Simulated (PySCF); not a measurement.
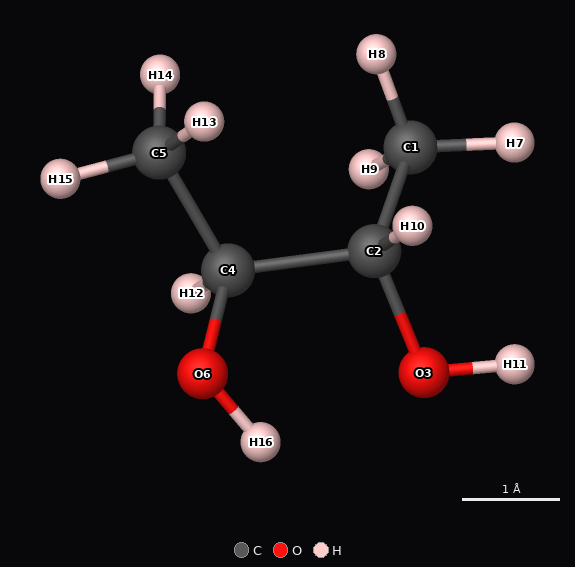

Fig. 1: The starting structure (ball-and-stick view, seen at a tilt; atoms are numbered from 1 in the order of the input). Bond lengths as drawn: C–C 1.52 to 1.54 Å, C–H 1.09 to 1.10 Å, C–O 1.41 to 1.42 Å and H–O 0.96 to 0.97 Å.

## Geometry relaxation of C$_{4}$H$_{10}$O$_{2}$

- system: C$_{4}$H$_{10}$O$_{2}$
- method: PBE0-D3(BJ)/def2-SVP geometry optimisation from a GFN2-xTB Hessian, gas phase (PySCF 2.14.0)

## The program's output
```
step      E/eV     max force
  0     -8389.79730   0.8675
  1     -8389.83923   0.6544
  2     -8389.82325   0.7334
  3     -8389.84327   0.1044
  4     -8389.84632   0.1520
  5     -8389.84710   0.2630
  6     -8389.84814   0.1584
  7     -8389.84850   0.1020
  8     -8389.84864   0.1184
  9     -8389.84883   0.0081
```

## Trajectory as extended XYZ (Å, eV, eV/Å), 10 frames, from step=0 to step=9
```
16
Properties=species:S:1:pos:R:3:forces:R:3 step=0 energy=-8389.79730
C    -1.3201    0.8505    0.6292    0.2970  -0.6440  -0.4000
C    -0.6993   -0.3000   -0.1554    0.1130  -0.0340   0.5520
O    -1.2277   -1.5513    0.2614    0.1820   0.1220   0.0540
C     0.8243   -0.4108    0.0474   -0.2240  -0.1440  -0.5950
C     1.5832    0.7983   -0.4830   -0.4030  -0.6970   0.3230
O     1.3076   -1.5499   -0.6260    0.0060   0.1370  -0.0540
H    -2.4035    0.8395    0.5144   -0.4230   0.0690  -0.0240
H    -0.9480    1.8037    0.2678    0.0910   0.4780  -0.1280
H    -1.0818    0.7513    1.6859    0.0690  -0.0120   0.4530
H    -0.8976   -0.1650   -1.2317    0.0960   0.0720  -0.2160
H    -2.1885   -1.5104    0.2252    0.0440  -0.0120  -0.0670
H     1.0093   -0.5204    1.1298   -0.0670   0.0770   0.2580
H     1.2974    0.9951   -1.5129   -0.0920   0.1210  -0.4650
H     1.3924    1.6777    0.1238   -0.0430   0.4240   0.2270
H     2.6456    0.5738   -0.4592    0.4460  -0.0380   0.0110
H     0.6992   -2.2731   -0.4282   -0.0890   0.0820   0.0710
16
Properties=species:S:1:pos:R:3:forces:R:3 step=1 energy=-8389.83923
C    -1.3218    0.8453    0.6642    0.1000  -0.1620  -0.1200
C    -0.6947   -0.2828   -0.1356    0.0450  -0.0070   0.1060
O    -1.2038   -1.5432    0.2671   -0.6010   0.0140  -0.0750
C     0.8228   -0.4026    0.0445   -0.0730  -0.0880  -0.1630
C     1.5900    0.7811   -0.5093   -0.1000  -0.1200   0.0760
O     1.2785   -1.5587   -0.6104   -0.0220   0.0350   0.0090
H    -2.4146    0.8331    0.5556   -0.1170   0.0170  -0.0090
H    -0.9661    1.8235    0.3213    0.0200   0.1270  -0.0300
H    -1.0839    0.7354    1.7294    0.0180  -0.0070   0.1340
H    -0.8891   -0.1282   -1.2158    0.0300   0.0010  -0.0370
H    -2.1616   -1.5661    0.0886    0.6480   0.0050   0.0910
H     1.0106   -0.4842    1.1365   -0.0190   0.0340   0.0450
H     1.3544    0.9269   -1.5736   -0.0040   0.0060  -0.0400
H     1.3628    1.7047    0.0396    0.0160   0.0400   0.0110
H     2.6651    0.5795   -0.4244    0.0680   0.0170  -0.0010
H     0.6437   -2.2546   -0.3891   -0.0120   0.0870   0.0050
16
Properties=species:S:1:pos:R:3:forces:R:3 step=2 energy=-8389.82325
C    -1.3275    0.8286    0.6529   -0.0920   0.2470   0.1780
C    -0.6884   -0.2847   -0.1452   -0.0080  -0.0290  -0.2170
O    -1.1832   -1.5523    0.2493    0.6500   0.0460   0.0790
C     0.8219   -0.4059    0.0278    0.0710   0.0630   0.2420
C     1.5977    0.7744   -0.5033    0.2120   0.3130  -0.1870
O     1.2679   -1.5563   -0.6324   -0.1180  -0.1400   0.0140
H    -2.4265    0.8254    0.5240    0.1370  -0.0180   0.0100
H    -0.9725    1.8257    0.3338   -0.0400  -0.1940   0.0320
H    -1.1136    0.7103    1.7318   -0.0170   0.0050  -0.1570
H    -0.8761   -0.1261   -1.2311   -0.0300  -0.0200   0.0970
H    -2.1314   -1.5312    0.2313   -0.7280  -0.0380  -0.0800
H     0.9992   -0.4876    1.1276    0.0050  -0.0260  -0.1110
H     1.4107    0.9066   -1.5901    0.0430  -0.0400   0.3010
H     1.3378    1.7145    0.0219    0.0720  -0.2400  -0.1200
H     2.6826    0.5940   -0.3677   -0.2890   0.0410  -0.0490
H     0.5939   -2.2266   -0.4417    0.1320   0.0270  -0.0320
16
Properties=species:S:1:pos:R:3:forces:R:3 step=3 energy=-8389.84327
C    -1.3243    0.8423    0.6481    0.0160  -0.0280  -0.0070
C    -0.6920   -0.2883   -0.1392    0.0180  -0.0030   0.0150
O    -1.1954   -1.5472    0.2721   -0.0310   0.0220   0.0470
C     0.8221   -0.4052    0.0407   -0.0090  -0.0150  -0.0150
C     1.5898    0.7817   -0.4999   -0.0590  -0.0750   0.0410
O     1.2771   -1.5559   -0.6194    0.0060   0.0140  -0.0060
H    -2.4189    0.8364    0.5256   -0.0170   0.0050   0.0010
H    -0.9630    1.8229    0.3086    0.0030   0.0270  -0.0100
H    -1.1019    0.7358    1.7206    0.0040   0.0000   0.0240
H    -0.8820   -0.1428   -1.2228    0.0080  -0.0030  -0.0020
H    -2.1496   -1.5583    0.1469    0.0410  -0.0170  -0.0400
H     1.0046   -0.4895    1.1350   -0.0040   0.0040   0.0000
H     1.3315    0.9613   -1.5521   -0.0170   0.0140  -0.1020
H     1.3936    1.6937    0.0767   -0.0220   0.0720   0.0430
H     2.6643    0.5686   -0.4499    0.0840  -0.0210   0.0120
H     0.6365   -2.2465   -0.4026   -0.0200   0.0050   0.0000
16
Properties=species:S:1:pos:R:3:forces:R:3 step=4 energy=-8389.84632
C    -1.3210    0.8464    0.6526   -0.0200   0.0160   0.0110
C    -0.6915   -0.2871   -0.1322   -0.0060   0.0140   0.0070
O    -1.1924   -1.5439    0.2894   -0.1520   0.0020  -0.0020
C     0.8216   -0.4066    0.0397    0.0050   0.0160  -0.0040
C     1.5900    0.7795   -0.4985    0.0210   0.0080  -0.0150
O     1.2684   -1.5555   -0.6275    0.0100  -0.0060   0.0000
H    -2.4180    0.8325    0.5441    0.0200  -0.0040   0.0030
H    -0.9726    1.8284    0.3001    0.0040  -0.0100   0.0040
H    -1.0856    0.7504    1.7242   -0.0010   0.0040  -0.0080
H    -0.8846   -0.1479   -1.2159   -0.0050  -0.0030  -0.0040
H    -2.1409   -1.5750    0.1178    0.1410  -0.0130  -0.0060
H     1.0072   -0.4939    1.1332    0.0050  -0.0070   0.0060
H     1.3552    0.9414   -1.5622   -0.0010  -0.0010   0.0020
H     1.3714    1.7000    0.0609   -0.0050   0.0020   0.0040
H     2.6681    0.5786   -0.4196   -0.0090  -0.0030  -0.0020
H     0.6170   -2.2382   -0.4175   -0.0060  -0.0150   0.0040
16
Properties=species:S:1:pos:R:3:forces:R:3 step=5 energy=-8389.84710
C    -1.3213    0.8454    0.6661   -0.0100   0.0240   0.0080
C    -0.6911   -0.2817   -0.1278   -0.0250   0.0010  -0.0180
O    -1.1933   -1.5422    0.2833   -0.2610   0.0000  -0.0320
C     0.8219   -0.4021    0.0430    0.0240  -0.0040   0.0250
C     1.5911    0.7769   -0.5105    0.0160   0.0440  -0.0110
O     1.2653   -1.5603   -0.6104   -0.0100  -0.0030   0.0080
H    -2.4178    0.8347    0.5535    0.0160  -0.0020   0.0020
H    -0.9686    1.8302    0.3247   -0.0010  -0.0200   0.0080
H    -1.0906    0.7383    1.7381    0.0010   0.0010  -0.0250
H    -0.8834   -0.1349   -1.2108   -0.0100  -0.0020   0.0070
H    -2.1334   -1.5907    0.0644    0.2480   0.0030   0.0390
H     1.0093   -0.4767    1.1379    0.0090  -0.0040  -0.0130
H     1.3606    0.9225   -1.5788    0.0050  -0.0100   0.0430
H     1.3676    1.7067    0.0347    0.0100  -0.0430  -0.0250
H     2.6695    0.5787   -0.4232   -0.0270   0.0050  -0.0060
H     0.6066   -2.2358   -0.3956    0.0160   0.0090  -0.0080
16
Properties=species:S:1:pos:R:3:forces:R:3 step=6 energy=-8389.84814
C    -1.3199    0.8501    0.6610   -0.0040   0.0110   0.0050
C    -0.6925   -0.2840   -0.1250    0.0000  -0.0030  -0.0160
O    -1.1960   -1.5411    0.2958   -0.1560   0.0080  -0.0260
C     0.8215   -0.4049    0.0430    0.0000   0.0030   0.0140
C     1.5888    0.7780   -0.5044    0.0150   0.0190  -0.0060
O     1.2644   -1.5586   -0.6184    0.0060   0.0020   0.0000
H    -2.4166    0.8360    0.5550    0.0080  -0.0010   0.0010
H    -0.9702    1.8313    0.3074    0.0000  -0.0090   0.0050
H    -1.0824    0.7542    1.7322   -0.0010   0.0010  -0.0110
H    -0.8867   -0.1451   -1.2087   -0.0030   0.0000   0.0080
H    -2.1296   -1.5958    0.0599    0.1480  -0.0070   0.0270
H     1.0114   -0.4866    1.1366    0.0030  -0.0010  -0.0040
H     1.3508    0.9345   -1.5686    0.0010  -0.0040   0.0140
H     1.3710    1.7016    0.0514    0.0030  -0.0140  -0.0100
H     2.6672    0.5773   -0.4272   -0.0140   0.0010  -0.0030
H     0.6111   -2.2378   -0.4013   -0.0050  -0.0070  -0.0010
16
Properties=species:S:1:pos:R:3:forces:R:3 step=7 energy=-8389.84850
C    -1.3206    0.8506    0.6647    0.0120  -0.0100  -0.0130
C    -0.6931   -0.2822   -0.1240   -0.0050  -0.0060   0.0040
O    -1.1983   -1.5399    0.2932    0.0920   0.0130   0.0420
C     0.8214   -0.4031    0.0457   -0.0030  -0.0120  -0.0130
C     1.5890    0.7775   -0.5079   -0.0050   0.0080   0.0000
O     1.2642   -1.5600   -0.6108   -0.0080   0.0020   0.0020
H    -2.4164    0.8382    0.5563   -0.0100   0.0030   0.0000
H    -0.9674    1.8315    0.3154    0.0000   0.0070   0.0000
H    -1.0852    0.7503    1.7353    0.0020  -0.0010   0.0080
H    -0.8868   -0.1409   -1.2070    0.0010   0.0010  -0.0030
H    -2.1228   -1.6036    0.0429   -0.0830  -0.0040  -0.0350
H     1.0123   -0.4807    1.1392   -0.0010   0.0040   0.0000
H     1.3478    0.9309   -1.5722    0.0050  -0.0060   0.0230
H     1.3733    1.7031    0.0457    0.0080  -0.0170  -0.0130
H     2.6669    0.5745   -0.4330   -0.0100   0.0060  -0.0020
H     0.6081   -2.2373   -0.3948    0.0050   0.0110  -0.0010
16
Properties=species:S:1:pos:R:3:forces:R:3 step=8 energy=-8389.84864
C    -1.3194    0.8546    0.6647    0.0040  -0.0070  -0.0020
C    -0.6938   -0.2824   -0.1190    0.0120   0.0090   0.0130
O    -1.1988   -1.5375    0.3069   -0.1110  -0.0160  -0.0380
C     0.8209   -0.4031    0.0479    0.0050   0.0050  -0.0090
C     1.5874    0.7774   -0.5073   -0.0120  -0.0140   0.0050
O     1.2617   -1.5597   -0.6097   -0.0110  -0.0100  -0.0010
H    -2.4153    0.8434    0.5570   -0.0050   0.0010  -0.0010
H    -0.9641    1.8340    0.3128    0.0000   0.0050  -0.0040
H    -1.0841    0.7571    1.7357    0.0010   0.0000   0.0040
H    -0.8891   -0.1473   -1.2024    0.0020   0.0000  -0.0040
H    -2.1132   -1.6200    0.0142    0.1000   0.0080   0.0370
H     1.0144   -0.4803    1.1411   -0.0030   0.0010   0.0010
H     1.3377    0.9352   -1.5679    0.0010   0.0010  -0.0110
H     1.3797    1.7009    0.0508   -0.0020   0.0110   0.0050
H     2.6648    0.5716   -0.4428    0.0110  -0.0020   0.0030
H     0.6035   -2.2351   -0.3934    0.0090   0.0080   0.0030
16
Properties=species:S:1:pos:R:3:forces:R:3 step=9 energy=-8389.84883
C    -1.3194    0.8531    0.6648   -0.0010   0.0010  -0.0010
C    -0.6937   -0.2822   -0.1212    0.0000  -0.0010   0.0000
O    -1.1991   -1.5381    0.3016    0.0060   0.0020   0.0050
C     0.8208   -0.4036    0.0458   -0.0030   0.0010  -0.0020
C     1.5880    0.7772   -0.5071    0.0030   0.0010  -0.0020
O     1.2616   -1.5595   -0.6132    0.0060   0.0030   0.0010
H    -2.4158    0.8406    0.5590    0.0010   0.0000   0.0000
H    -0.9669    1.8335    0.3126    0.0000   0.0000   0.0000
H    -1.0821    0.7554    1.7354    0.0000   0.0010   0.0000
H    -0.8887   -0.1446   -1.2044    0.0000   0.0000   0.0000
H    -2.1175   -1.6123    0.0268   -0.0060  -0.0010  -0.0040
H     1.0132   -0.4821    1.1390    0.0000   0.0000   0.0010
H     1.3456    0.9313   -1.5704    0.0020  -0.0010   0.0050
H     1.3737    1.7022    0.0472    0.0010  -0.0030  -0.0030
H     2.6659    0.5746   -0.4340   -0.0040   0.0010  -0.0010
H     0.6069   -2.2365   -0.3935   -0.0060  -0.0040   0.0010
```

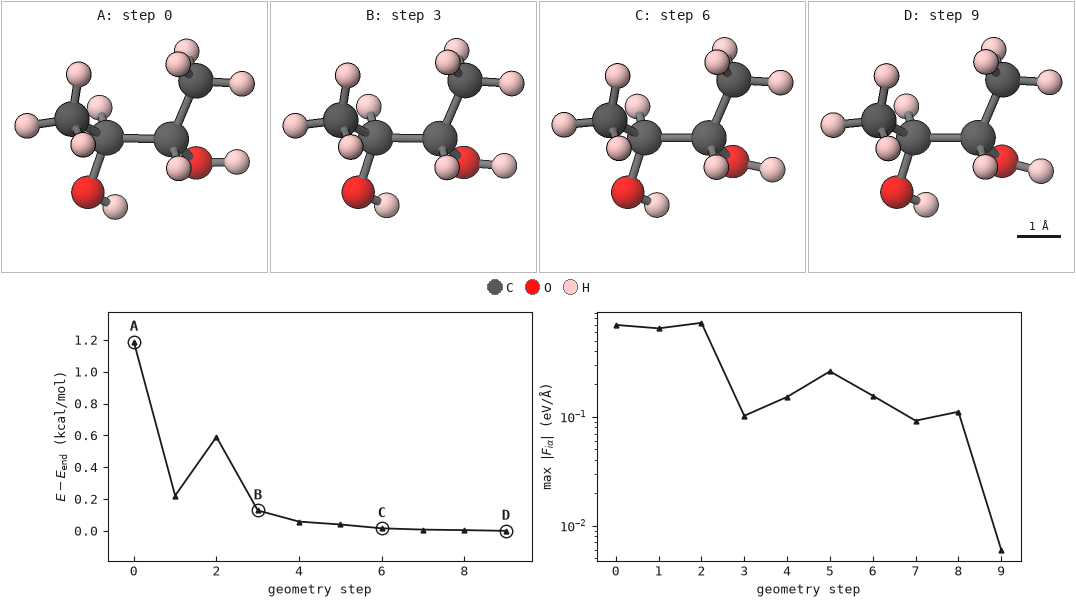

Fig. 2: Frames of the relaxation (ball-and-stick view, seen at a tilt) above the curves, on which the letters mark them (steps are counted from 0).

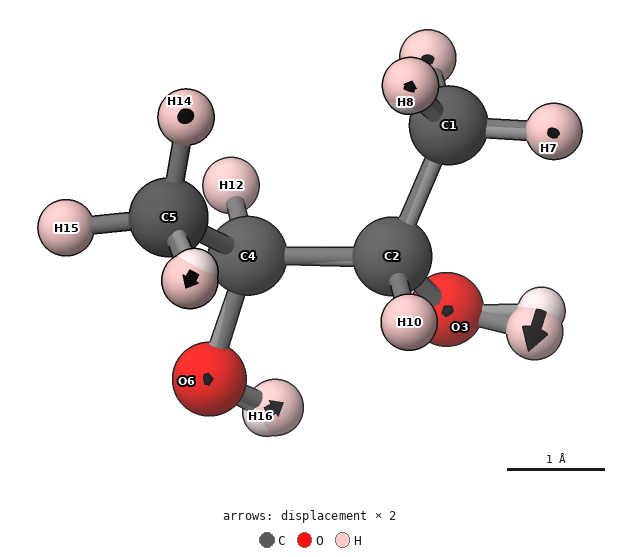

Fig. 3: Start (faint) and end (solid) with the displacements as black arrows, magnified 2 times (ball-and-stick view, seen at a tilt). The two geometries are laid on each other by the best rigid fit. The largest move after the best rigid fit is that of H11, 0.23 Å. By element the largest moves are H 0.23 Å, O 0.05 Å, C 0.04 Å. Among the contacts that change: C2–C4 1.541 → 1.529 Å, C1–H7 1.090 → 1.102 Å, C4–C5 1.523 → 1.513 Å, C1–C2 1.525 → 1.516 Å. Among the angles that change: C4–O6–H16 107.0° → 104.9°. Over 9 geometry steps the energy falls by 1.19 kcal/mol. Largest force component: 0.7 eV/Å at the start, 0.006 eV/Å at the end. (Atoms are counted from 1 in the order of the input.)

This output came from the following input.

## Input file
```
{"job": {"kind": "geom", "xc": "PBE0", "basis": "def2-SVP", "d3": "d3bj", "grid": 1, "maxiter": 40}, "charge": 0, "multiplicity": 1}
C     -1.320143     0.850496     0.629184
C     -0.699275    -0.299955    -0.155414
O     -1.227700    -1.551342     0.261404
C      0.824310    -0.410808     0.047425
C      1.583154     0.798308    -0.482959
O      1.307558    -1.549931    -0.626007
H     -2.403469     0.839500     0.514397
H     -0.947968     1.803705     0.267812
H     -1.081812     0.751296     1.685855
H     -0.897574    -0.164996    -1.231670
H     -2.188518    -1.510378     0.225245
H      1.009306    -0.520417     1.129811
H      1.297382     0.995055    -1.512892
H      1.392415     1.677683     0.123769
H      2.645571     0.573804    -0.459197
H      0.699163    -2.273076    -0.428172
```

The first line tells a small driver script what to run in PySCF; the rest is the geometry in Å.

Run as:
```bash
OMP_NUM_THREADS=1 python <driver script> task.json out
```

## Key numbers

- outcome: converged
- total energy: −308.321260 hartree
- hardware: 1 CPU thread, shared host
- wall time: 52 s
- peak memory: 0.58 GiB

Hardware: one thread of Arm Neoverse V2. The machine was shared with other jobs.
